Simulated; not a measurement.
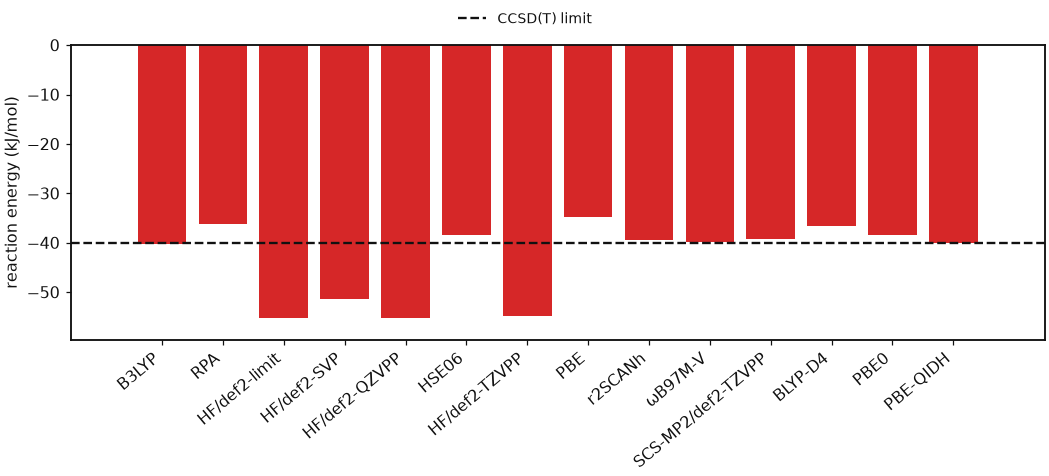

Electronic reaction energy of InH₂S₂F ([F][In]([SH])[SH]) + HBr (Br) → InHSBrF ([F][In]([SH])[Br]) + H₂S (S) (SMILES in brackets) at several levels (functionals in def2-TZVPP unless a basis is named), isolated molecules at PBE0-D4 triple-zeta geometries, minima by their frequencies, no zero-point or thermal terms. The line is frozen-core CCSD(T) at the basis limit (MP2 extrapolated from triple and quadruple zeta, plus CCSD(T) less MP2 in a smaller set). RPA and PBE-QIDH hold a correlation term that converges slowly with the basis, so part of the distance to the limit is basis error. No dispersion term is added to B3LYP, HSE06, PBE, r2SCANh, PBE0 and PBE-QIDH. The distance of HF/def2-SVP and SCS-MP2/def2-TZVPP to the limit includes basis error. Core potentials past Kr.

Question: What do zero-point energy and temperature add?

Answer: Zero-point change 1.9 kJ/mol; at 298.15 K and 1 bar the CCSD(T) limit plus thermal terms gives an enthalpy of reaction of −38.3 and a free energy of −40.4 kJ/mol (harmonic PBE0-D4 modes, ideal gas).

Question: Give the values.

Answer:
```tsv
level	kJ/mol	less CCSD(T) limit
B3LYP	−40.3	−0.2
RPA	−36.2	3.8
HF/def2-limit	−55.3	−15.2
HF/def2-SVP	−51.4	−11.3
HF/def2-QZVPP	−55.2	−15.2
HSE06	−38.5	1.6
HF/def2-TZVPP	−54.9	−14.8
PBE	−34.7	5.3
r2SCANh	−39.4	0.7
ωB97M-V	−39.8	0.2
SCS-MP2/def2-TZVPP	−39.2	0.9
BLYP-D4	−36.6	3.4
PBE0	−38.4	1.6
PBE-QIDH	−40.0	0.1
CCSD(T) limit	−40.1	0.0
```

Known limits of this run: no scalar relativity up to krypton; outer-core shells are correlated without core-valence functions, which makes the correlated values less sure; spin-orbit coupling is left out, and with In it can shift these values.
